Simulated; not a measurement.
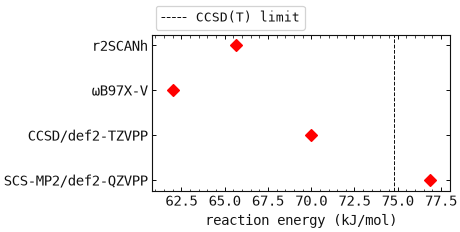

Electronic reaction energy of CH₃FSeZn ([F][Zn][CH2][SeH]) + SiH₃OF (O[SiH2]F) → CH₅FOSeSi (F[SiH2]OC[SeH]) + ZnHF ([F][ZnH]) (SMILES in brackets) at several levels (functionals in def2-TZVPP unless a basis is named), isolated molecules at PBE0-D4 triple-zeta geometries, minima by their frequencies, no zero-point or thermal terms. The line is frozen-core CCSD(T) at the basis limit (MP2 extrapolated from triple and quadruple zeta, plus CCSD(T) less MP2 in a smaller set). Choice of cores on heavy atoms: Zn/Cu 3s3p. No dispersion term is added to r2SCANh. The distance of CCSD/def2-TZVPP and SCS-MP2/def2-QZVPP to the limit includes basis error. The limit lies 4.8 kJ/mol from CCSD(T)/def2-TZVPP, so the line itself is uncertain by a part of that.

Question: What range do the values span, the line included?

Answer: From 62.0 kJ/mol (ωB97X-V) to 76.8 kJ/mol (SCS-MP2/def2-QZVPP).

Question: What do zero-point energy and temperature add?

Answer: Zero-point change −3.2 kJ/mol; at 298.15 K and 1 bar the CCSD(T) limit plus thermal terms gives an enthalpy of reaction of 70.8 and a free energy of 77.5 kJ/mol (harmonic PBE0-D4 modes, ideal gas).

Known limits of this run: no scalar relativity up to krypton; outer-core shells are correlated without core-valence functions, which makes the correlated values less sure; one conformer of each flexible molecule.
